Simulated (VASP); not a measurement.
# How speed settings and k-mesh change a VASP run on TiSb2

Aim: find what the speed settings and k-mesh change for TiSb2, and what they cost. The series runs use r2SCAN. The speed settings tried: KPAR = 1, NCORE = 1; KPAR = 1, NCORE = 2; KPAR = 1, NCORE = 8; KPAR = 2, NCORE = 1; KPAR = 2, NCORE = 4; KPAR = 8, NCORE = 1; LREAL = Auto; NSIM = 1; NSIM = 8; ALGO = Fast; ISYM = 0; PREC = Normal; LPLANE = .FALSE.. The k-mesh tried: 2 2 2; 3 3 3; 4 4 4; 5 5 5; 6 6 6; 8 8 8; 9 9 9. The start is a cell from a database of measured crystal structures.

Method: r2SCAN; plane waves and PAW (Ti_sv, Sb), in VASP 6.6.1.

## (1) The starting structure

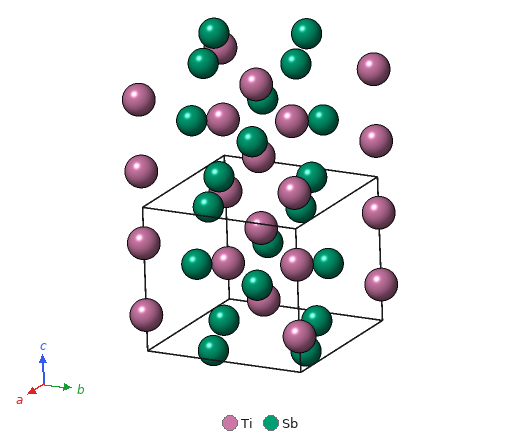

The starting structure, seen slightly off an axis (titanium pink, antimony teal). 1×1×2 cells are drawn. This picture shows the conventional cell, with its axes. Some periodic images of atoms are drawn too.

As a file:

```xyz
6
Lattice="-3.3300 3.3300 2.9090 3.3300 -3.3300 2.9090 3.3300 3.3300 -2.9090" Properties=species:S:1:pos:R:3 pbc="T T T"
Ti    0.0000    0.0000    1.4545
Ti    0.0000    0.0000    4.3635
Sb    1.0094    4.3394    0.0000
Sb    2.3206    1.0094    0.0000
Sb    2.3206   -1.0094    2.9090
Sb    1.0094    2.3206    2.9090
```

## (2) Speed settings: KPAR = 1, NCORE = 1

KPAR splits the ranks over k-points and NCORE shares a band among ranks; these and NSIM or LPLANE change the time, not the physics, while LREAL, PREC, ALGO and ISYM can move both. r2SCAN adds the kinetic-energy density, costs more than a GGA and is run with LASPH.

Contents of INCAR:

```
SYSTEM = TiSb2
PREC = Accurate
ENCUT = 400
EDIFF = 1E-06
NELM = 100
ISMEAR = -1
SIGMA = 0.05
LREAL = .FALSE.
ALGO = Normal
METAGGA = R2SCAN
LASPH = .TRUE.
NBANDS = 28
LORBIT = 11
LWAVE = .FALSE.
LCHARG = .FALSE.
KPAR = 1
NCORE = 1
ISIF = 2
```

Contents of POSCAR:

```
TiSb2
1.0
   -3.3300000000      3.3300000000      2.9090000000
    3.3300000000     -3.3300000000      2.9090000000
    3.3300000000      3.3300000000     -2.9090000000
Ti Sb
2 4
Direct
    0.2500000000      0.2500000000      0.0000000000
    0.7500000000      0.7500000000      0.0000000000
    0.6515600000      0.1515600000      0.8031200000
    0.1515600000      0.3484400000      0.5000000000
    0.3484400000      0.8484400000      0.1968800000
    0.8484400000      0.6515600000      0.5000000000
```

Contents of KPOINTS:

```
Automatic mesh
0
Gamma
5 5 5
0 0 0
```

PAW data sets: Ti_sv and Sb (PBE family, release 64).

The run is started by

```
> mpirun -np 8 vasp_std
```

The log of the run:

```text
[banner, memory and clock lines left out]
running    8 mpi-ranks, on    1 nodes
 distrk:  each k-point on    8 cores,    1 groups
 distr:  one band on    1 cores,    8 groups

 POSCAR found type information on POSCAR TiSb
 POSCAR found :  2 types and       6 ions
|                                                                             |
|           W    W    AA    RRRRR   N    N  II  N    N   GGGG   !!!           |
|           W    W   A  A   R    R  NN   N  II  NN   N  G    G  !!!           |
|           W    W  A    A  R    R  N N  N  II  N N  N  G       !!!           |
|           W WW W  AAAAAA  RRRRR   N  N N  II  N  N N  G  GGG   !            |
|           WW  WW  A    A  R   R   N   NN  II  N   NN  G    G                |
|           W    W  A    A  R    R  N    N  II  N    N   GGGG   !!!           |
|                                                                             |
|     For optimal performance we recommend to set                             |
|       NCORE = 2 up to number-of-cores-per-socket                            |
|     NCORE specifies how many cores store one orbital (NPAR=cpu/NCORE).      |
|     This setting can greatly improve the performance of VASP for DFT.       |
|     The default, NCORE=1 might be grossly inefficient on modern             |
|     multi-core architectures or massively parallel machines. Do your        |
|     Unfortunately you need to use the default for GW and RPA                |
|     calculations (for HF NCORE is supported but not extensively tested      |
|     yet).                                                                   |
|                                                                             |

|                                                                             |
|               ----> ADVICE to this user running VASP <----                  |
|                                                                             |
|     You enforced a specific xc type in the INCAR file but a different       |
|     [... a line on the potential file left out ...]
|     I HOPE YOU KNOW WHAT YOU ARE DOING!                                     |
|                                                                             |

 LDA part: xc-table for (None), standard interpolation
|                                                                             |
|           W    W    AA    RRRRR   N    N  II  N    N   GGGG   !!!           |
|           W    W   A  A   R    R  NN   N  II  NN   N  G    G  !!!           |
|           W    W  A    A  R    R  N N  N  II  N N  N  G       !!!           |
|           W WW W  AAAAAA  RRRRR   N  N N  II  N  N N  G  GGG   !            |
|           WW  WW  A    A  R   R   N   NN  II  N   NN  G    G                |
|           W    W  A    A  R    R  N    N  II  N    N   GGGG   !!!           |
|                                                                             |
|     The number of bands has been changed from the values supplied in        |
|     The orbitals not found in the WAVECAR file will be initialized with     |
|     random numbers, which is usually adequate. For correlated               |
|     calculations, however, you should redo the groundstate calculation.     |
|     I found NBANDS = 28. Now, NBANDS = 32.                                  |
|                                                                             |

 POSCAR, INCAR and KPOINTS ok, starting setup
 FFT: planning ... GRIDC
 FFT: planning ... GRID_SOFT
 FFT: planning ... GRID
 WAVECAR not read
 entering main loop
       N       E                     dE             d eps       ncg     rms          rms(c)
DAV:   1     0.301936910189E+03    0.30194E+03   -0.17202E+04  1176   0.115E+03
DAV:   2    -0.926613505876E+02   -0.39460E+03   -0.38146E+03  1280   0.358E+02
DAV:   3    -0.136274167396E+03   -0.43613E+02   -0.42607E+02  1920   0.108E+02
DAV:   4    -0.140986726480E+03   -0.47126E+01   -0.46698E+01  1784   0.293E+01
DAV:   5    -0.141295189919E+03   -0.30846E+00   -0.30838E+00  1616   0.629E+00    0.151E+01
DAV:   6    -0.131900056359E+03    0.93951E+01   -0.25791E+01  1648   0.410E+01    0.696E+00
DAV:   7    -0.131253354410E+03    0.64670E+00   -0.64377E+00  1632   0.157E+01    0.463E+00
DAV:   8    -0.131204488271E+03    0.48866E-01   -0.64085E-01  1720   0.492E+00    0.119E+00
DAV:   9    -0.131218387130E+03   -0.13899E-01   -0.91586E-02  1416   0.168E+00    0.512E-01
DAV:  10    -0.131217897831E+03    0.48930E-03   -0.14759E-02  1656   0.880E-01    0.189E-01
DAV:  11    -0.131218687905E+03   -0.79007E-03   -0.20225E-03  1440   0.284E-01    0.521E-02
DAV:  12    -0.131218666551E+03    0.21354E-04   -0.23615E-04  1768   0.788E-02    0.310E-02
DAV:  13    -0.131218672576E+03   -0.60249E-05   -0.40166E-05  1568   0.441E-02    0.120E-02
DAV:  14    -0.131218670290E+03    0.22858E-05   -0.83828E-06  1432   0.149E-02    0.252E-03
DAV:  15    -0.131218671210E+03   -0.91934E-06   -0.91605E-07   872   0.665E-03
   1 F= -.13121867E+03 E0= -.13121462E+03  d E =-.809453E-02
```

It took 18 s on 8 MPI ranks of Intel Xeon 6975P-C (Granite Rapids), shared host; peak memory 1.1 GiB.

Lines that name or quote the potential files are left out of all logs, and their timing lines are given in words.

Parts of OUTCAR (step 2):

```text
ion  position               nearest neighbor table
   1  0.250  0.250  0.000-   2 2.91   2 2.91   4 2.92   4 2.92   6 2.92   6 2.92   3 2.92   5 2.92
                             3 2.92   5 2.92
   2  0.750  0.750  0.000-   1 2.91   1 2.91   6 2.92   6 2.92   4 2.92   4 2.92   5 2.92   3 2.92
                             5 2.92   3 2.92
   3  0.652  0.152  0.803-   5 2.85   2 2.92   1 2.92   2 2.92   1 2.92   5 3.45   5 3.45   6 3.54
                             4 3.54   4 3.54   6 3.54   6 3.58   4 3.58   4 3.58   6 3.58
   4  0.152  0.348  0.500-   6 2.85   1 2.92   2 2.92   1 2.92   2 2.92   6 3.45   6 3.45   5 3.54
                             3 3.54   3 3.54   5 3.54   3 3.58   5 3.58   3 3.58   5 3.58
   5  0.348  0.848  0.197-   3 2.85   1 2.92   2 2.92   1 2.92   2 2.92   3 3.45   3 3.45   6 3.54
                             4 3.54   6 3.54   4 3.54   6 3.58   4 3.58   6 3.58   4 3.58
   6  0.848  0.652  0.500-   4 2.85   2 2.92   1 2.92   2 2.92   1 2.92   4 3.45   4 3.45   5 3.54
                             3 3.54   3 3.54   5 3.54   3 3.58   5 3.58   5 3.58   3 3.58

  LATTYP: Found a body centered tetragonal cell.
 ALAT       =     6.6600000000
 C/A-ratio  =     0.8735735736

 Subroutine GETGRP returns: Found 16 space group operations
 (whereof  8 operations were pure point group operations)

The static configuration has the point symmetry C_4h.
 The point group associated with its full space group is D_4h.

 Found     18 irreducible k-points:

   k-points           NKPTS =     18   k-points in BZ     NKDIM =     18   number of bands    NBANDS=     32

   dimension x,y,z NGX =    36 NGY =   36 NGZ =   36
   dimension x,y,z NGXF=    72 NGYF=   72 NGZF=   72

   ENCUT  =  400.0 eV  29.40 Ry    5.42 a.u.   9.03  9.03  9.03*2*pi/ulx,y,z

   NELECT =      44.0000    total number of electrons

 k-points in reciprocal lattice and weights: Automatic mesh
   0.00000000  0.00000000  0.00000000       0.008
   0.20000000 -0.00000000  0.00000000       0.064
   0.40000000 -0.00000000  0.00000000       0.064
   0.20000000  0.20000000  0.00000000       0.064
   0.40000000  0.20000000  0.00000000       0.128
  -0.40000000  0.20000000 -0.00000000       0.128
  -0.20000000  0.20000000  0.00000000       0.032
   0.40000000  0.40000000  0.00000000       0.064
  -0.40000000  0.40000000  0.00000000       0.032
[...]
-0.40000000  0.40000000  0.40000000       0.032
  -0.40000000 -0.40000000  0.40000000       0.016

 average (electrostatic) potential at core
       1 -75.9832       2 -75.9832       3 -88.1132       4 -88.1132       5 -88.1132
       6 -88.1132

 E-fermi :   9.7193

 k-point     1 :       0.0000    0.0000    0.0000
  band No.  band energies     occupation
    ...
     18       6.5142      2.00000
     19       6.5142      2.00000
     20       6.9299      2.00000
     21       7.9862      2.00000
     22       8.7180      2.00000
     23      10.1787      0.00020
     24      10.6408      0.00000
     25      11.3707      0.00000
     26      11.3708      0.00000
     27      11.6524      0.00000
    ...

 k-point     2 :       0.2000   -0.0000    0.0000
  band No.  band energies     occupation
    ...
     18       6.8624      2.00000
     19       7.3057      2.00000
     20       7.8264      2.00000
     21       7.8830      2.00000
     22       8.7599      2.00000
     23      10.5892      0.00000
     24      10.6061      0.00000
     25      11.0659      0.00000
     26      11.1147      0.00000
     27      11.7109      0.00000
    ...

 k-point     3 :       0.4000   -0.0000    0.0000
  band No.  band energies     occupation
    ...
     18       7.9048      2.00000
     19       8.1697      2.00000
     20       8.4073      2.00000
     21       8.6637      2.00000
     22       9.1820      1.99996
     23      10.1710      0.00024
     24      10.5219      0.00000
     25      10.7295      0.00000
     26      10.7321      0.00000
     27      11.7242      0.00000
    ...

  Total        0.9202360      0.9202360      0.4099617      0.0000000      0.0000000     -0.0000000
  in kB       11.4266151     11.4266151      5.0905141      0.0000000      0.0000000     -0.0000000
  external PRESSURE =       9.3145814 kB  Pullay stress =       0.0000000 kB

  energy-cutoff  :      400.00
  volume of cell :      129.03
      direct lattice vectors                 reciprocal lattice vectors
    -3.330000000  3.330000000  2.909000000     0.000000000  0.150150150  0.171880371
     3.330000000 -3.330000000  2.909000000     0.150150150  0.000000000  0.171880371
     3.330000000  3.330000000 -2.909000000     0.150150150  0.150150150  0.000000000

 POSITION                                       TOTAL-FORCE (eV/Angst)
 -----------------------------------------------------------------------------------
      0.00000      0.00000      1.45450        -0.000000     -0.000000      0.000000
      0.00000      0.00000      4.36350        -0.000000     -0.000000      0.000000
      1.00939      4.33939      0.00000         0.037216      0.037216     -0.000000
      2.32061      1.00939      0.00000        -0.037216      0.037216     -0.000000
      2.32061     -1.00939      2.90900        -0.037216     -0.037216      0.000000
      1.00939      2.32061      2.90900         0.037216     -0.037216     -0.000000
 -----------------------------------------------------------------------------------
    total drift:                                0.000000     -0.000000     -0.000000

  FREE ENERGIE OF THE ION-ELECTRON SYSTEM (eV)
  ---------------------------------------------------
  free  energy   TOTEN  =      -131.2186712097 eV

  energy  without entropy=     -131.2105766749  energy(sigma->0) =     -131.21462394

 total charge
# of ion       s       p       d       tot
------------------------------------------
    1        2.150   6.104   1.955  10.209
    2        2.150   6.104   1.955  10.209
    3        1.135   1.276   0.048   2.460
    4        1.135   1.276   0.048   2.460
    5        1.135   1.276   0.048   2.460
    6        1.135   1.276   0.048   2.460
--------------------------------------------------
tot          8.840  17.314   4.104  30.258

[... 3 further parts left out ...]
```

The k-mesh is coarse for a metal. The PAW data sets were made with PBE, which is usual practice but a small mismatch for other functionals.

Numbers from this step:

- electronic cycles: 15
- electrons: 44
- bands: 32
- irreducible k-points: 18
- symmetry operations: 16
- free energy (TOTEN): -131.2187 eV
- energy at zero smearing: -131.2146 eV
- Fermi energy: 9.719 eV
- pressure: 0.9315 GPa
- metallic: yes

The series starts at -21.8691 eV an atom and 0.93 GPa, after 15 cycles in 18 s.

## (3) Speed settings: KPAR = 1, NCORE = 2

INCAR, as its differences from that of step 2:

```diff
@@ -16,3 +16,3 @@
 KPAR = 1
-NCORE = 1
+NCORE = 2
 ISIF = 2
```

POSCAR is that of step 2.

KPOINTS is that of step 2.

The run is started by

```
> mpirun -np 8 vasp_std
```

The log of the run:

```text
[banner, memory and clock lines left out]
running    8 mpi-ranks, on    1 nodes
[...]
[... a notice as in an earlier step ...]

 LDA part: xc-table for (None), standard interpolation
 POSCAR, INCAR and KPOINTS ok, starting setup
[...]
entering main loop
       N       E                     dE             d eps       ncg     rms          rms(c)
DAV:   1     0.304880112331E+03    0.30488E+03   -0.17539E+04  1016   0.132E+03
DAV:   2    -0.871473604859E+02   -0.39203E+03   -0.38299E+03  1060   0.401E+02
DAV:   3    -0.135937339347E+03   -0.48790E+02   -0.47790E+02  1712   0.124E+02
DAV:   4    -0.140934335806E+03   -0.49970E+01   -0.49612E+01  1528   0.339E+01
[...]
DAV:  13    -0.131218674407E+03   -0.49010E-05   -0.27040E-05  1408   0.386E-02    0.152E-02
DAV:  14    -0.131218670413E+03    0.39942E-05   -0.16329E-05  1236   0.216E-02    0.306E-03
DAV:  15    -0.131218671404E+03   -0.99110E-06   -0.95343E-07   736   0.753E-03
   1 F= -.13121867E+03 E0= -.13121462E+03  d E =-.809485E-02
```

The job ended after 16 s (8 MPI ranks; peak memory 0.98 GiB; 1.8 min of CPU time).

From OUTCAR (step 3):

```text
  Total        0.9199500      0.9199500      0.4091913      0.0000000     -0.0000000     -0.0000000
  in kB       11.4230643     11.4230643      5.0809481      0.0000000     -0.0000000     -0.0000000
  external PRESSURE =       9.3090256 kB  Pullay stress =       0.0000000 kB

 POSITION                                       TOTAL-FORCE (eV/Angst)
 -----------------------------------------------------------------------------------
      0.00000      0.00000      1.45450        -0.000000      0.000000      0.000000
      0.00000      0.00000      4.36350        -0.000000      0.000000      0.000000
      1.00939      4.33939      0.00000         0.037236      0.037236      0.000000
      2.32061      1.00939      0.00000        -0.037236      0.037236      0.000000
      2.32061     -1.00939      2.90900        -0.037236     -0.037236     -0.000000
      1.00939      2.32061      2.90900         0.037236     -0.037236      0.000000
 -----------------------------------------------------------------------------------
    total drift:                                0.000000     -0.000000     -0.000000

  FREE ENERGIE OF THE ION-ELECTRON SYSTEM (eV)
  ---------------------------------------------------
  free  energy   TOTEN  =      -131.2186714042 eV

  energy  without entropy=     -131.2105765548  energy(sigma->0) =     -131.21462398

[... 1 part as in an earlier step ...]

[... 2 further parts left out ...]
[key lines of the parts left out:]
E-fermi :   9.7193
```

Against the first of the series the energy stays within 0.01 meV an atom and the pressure within 0.01 GPa, after 15 cycles in 16 s.

## (4) Speed settings: KPAR = 1, NCORE = 8

INCAR, as its differences from that of step 3:

```diff
@@ -16,3 +16,3 @@
 KPAR = 1
-NCORE = 2
+NCORE = 8
 ISIF = 2
```

POSCAR is that of step 3.

KPOINTS is that of step 3.

The run is started by

```
> mpirun -np 8 vasp_std
```

The log of the run:

```text
[banner, memory and clock lines left out]
running    8 mpi-ranks, on    1 nodes
[...]
[... a notice as in an earlier step ...]

 [... a notice as in an earlier step ...]

 LDA part: xc-table for (None), standard interpolation
 POSCAR, INCAR and KPOINTS ok, starting setup
[...]
entering main loop
       N       E                     dE             d eps       ncg     rms          rms(c)
[... 1 cycle as in an earlier step ...]
DAV:   2    -0.871473604858E+02   -0.39203E+03   -0.38299E+03  1060   0.401E+02
[... 1 cycle as in an earlier step ...]
DAV:   4    -0.140934335807E+03   -0.49970E+01   -0.49612E+01  1528   0.339E+01
[... 3 cycles as in an earlier step ...]
DAV:   8    -0.131204409163E+03    0.39411E-01   -0.93860E-01  1464   0.576E+00    0.109E+00
[... 4 cycles as in an earlier step ...]
DAV:  13    -0.131218674408E+03   -0.49012E-05   -0.27040E-05  1408   0.386E-02    0.152E-02
DAV:  14    -0.131218670413E+03    0.39941E-05   -0.16329E-05  1236   0.216E-02    0.306E-03
DAV:  15    -0.131218671404E+03   -0.99056E-06   -0.95344E-07   736   0.753E-03
   1 F= -.13121867E+03 E0= -.13121462E+03  d E =-.809485E-02
```

The job ended after 24 s (8 MPI ranks; peak memory 0.93 GiB; 2.5 min of CPU time).

From OUTCAR (step 4):

```text
  Total        0.9199500      0.9199500      0.4091913      0.0000000      0.0000000     -0.0000000
  in kB       11.4230643     11.4230643      5.0809483      0.0000000      0.0000000     -0.0000000
  external PRESSURE =       9.3090257 kB  Pullay stress =       0.0000000 kB

 POSITION                                       TOTAL-FORCE (eV/Angst)
 -----------------------------------------------------------------------------------
      0.00000      0.00000      1.45450         0.000000      0.000000      0.000000
      0.00000      0.00000      4.36350         0.000000      0.000000      0.000000
      1.00939      4.33939      0.00000         0.037236      0.037236     -0.000000
      2.32061      1.00939      0.00000        -0.037236      0.037236      0.000000
      2.32061     -1.00939      2.90900        -0.037236     -0.037236     -0.000000
      1.00939      2.32061      2.90900         0.037236     -0.037236      0.000000
 -----------------------------------------------------------------------------------
    total drift:                                0.000000     -0.000000     -0.000000

  FREE ENERGIE OF THE ION-ELECTRON SYSTEM (eV)
  ---------------------------------------------------
  free  energy   TOTEN  =      -131.2186714040 eV

  energy  without entropy=     -131.2105765546  energy(sigma->0) =     -131.21462398

[... 2 parts as in an earlier step ...]

[... 1 further part left out ...]
[key lines of the parts left out:]
E-fermi :   9.7193
```

Against the first of the series the energy stays within 0.01 meV an atom and the pressure within 0.01 GPa, after 15 cycles in 24 s.

(Part 1 of 4 ends here.)

[Lines on the potential files, build, host, timing and source positions are cut from VASP's logs without a mark.]

[Logs are printed without paths, hosts, clocks, repeated set-up lines and the standing remarks that a program may print on its own settings, such as how far it seeks lower states.]

[Hosts, paths, dates, database ids (printed as entryN), source tags and the programs' standing remarks are cut or masked in the printed files.]

[A measured line is paired with the nearest computed mode of its activity, which favours agreement.]

[In band tables of VASP the shares of atoms and orbitals are scaled to a sum of 1 inside the atoms' spheres.]
